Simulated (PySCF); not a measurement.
# C5H4: the cost of one run

Programs: PySCF 2.14.0, with density-fitted response routines of our own. Each step states its level of theory. These are calculated values for one molecule, in the gas phase or a continuum, unless marked as measured. Atoms count from 0, in the outputs and in this text.

**1. The molecule as given**

9 atoms, charge 0, multiplicity 1; geometry from: GFN2-xTB. The atoms were then displaced at random by about 0.01 Å, so the start is not that level's minimum.

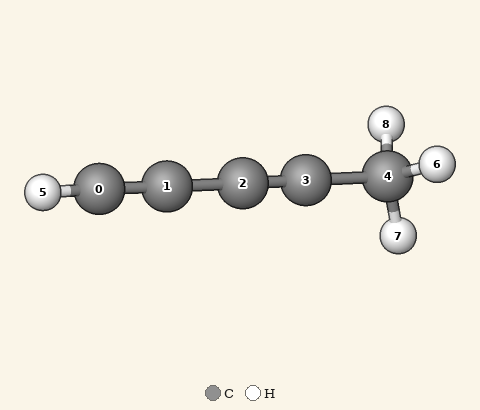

The starting geometry (carbon grey, hydrogen white), atoms numbered; sticks join atoms by distance.

**2. Relaxing the molecule at PBE0-D3(BJ)/def2-TZVP**

The job: settings as JSON, then the geometry in Å.

```
{"job": {"xc": "PBE0", "basis": "def2-TZVP", "d3": "d3bj", "grid": 2, "shake": 0.01, "kind": "geom"}, "charge": 0, "multiplicity": 1}
C      2.410350     1.850160     0.930930
C      1.475210     1.156790     0.587920
C      0.433350     0.353880     0.201200
C     -0.425240    -0.357050    -0.127710
C     -1.549350    -1.221430    -0.537550
H      3.176570     2.502700     1.217900
H     -2.491360    -0.752450    -0.275830
H     -1.493800    -1.380560    -1.608570
H     -1.477910    -2.169190     0.005230
```

Run with:

```sh
> OMP_NUM_THREADS=1 python probes_run.py task.json out
```

The driver reads the jobs from task.json and runs them one after another.

**Question.** How long does this first job take on 1 thread of Arm Neoverse N1, shared host, and how much memory does it need?

About 2.2 min, with a peak of 0.68 GiB.
